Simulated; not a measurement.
```xyz
8
charge 1, multiplicity 1
Li    3.5156    0.2549    0.7306
O     1.9450   -0.5698    0.7313
Mg    0.1608   -0.2186    0.1399
C    -1.6552    0.4045   -0.5858
H     2.0274   -1.4333    1.1486
H    -1.8352    1.4522   -0.3343
H    -1.6939    0.3013   -1.6725
H    -2.4646   -0.1913   -0.1579
```

Describe the molecule in this file.

The species is CH₄LiMgO⁺. As SMILES it reads `[Li][OH+][Mg][CH3]`. Coordination: 1 O trigonal planar; 1 Mg linear; 1 C tetrahedral.

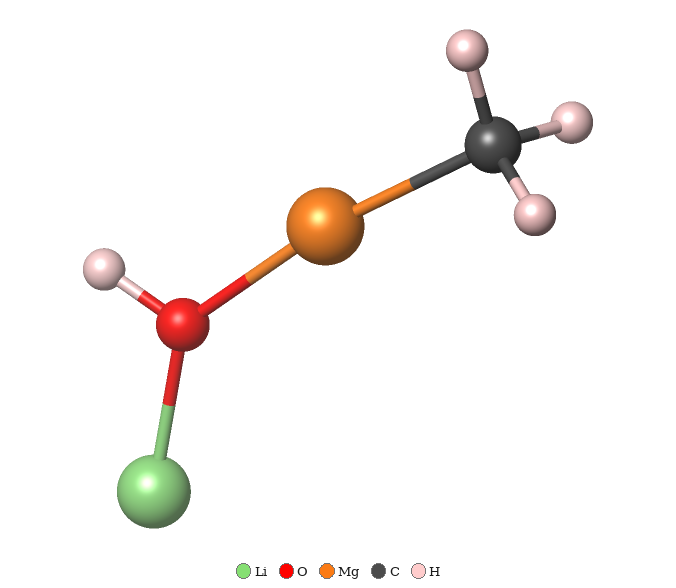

Simulated data, not a measurement (program: the program).

Run time: the CCSD(T)/def2-TZVPP run behind this (8 atoms in its input) took 51 s of wall time on 2 threads of Arm Neoverse V2. The host was shared, and the program was a development build.
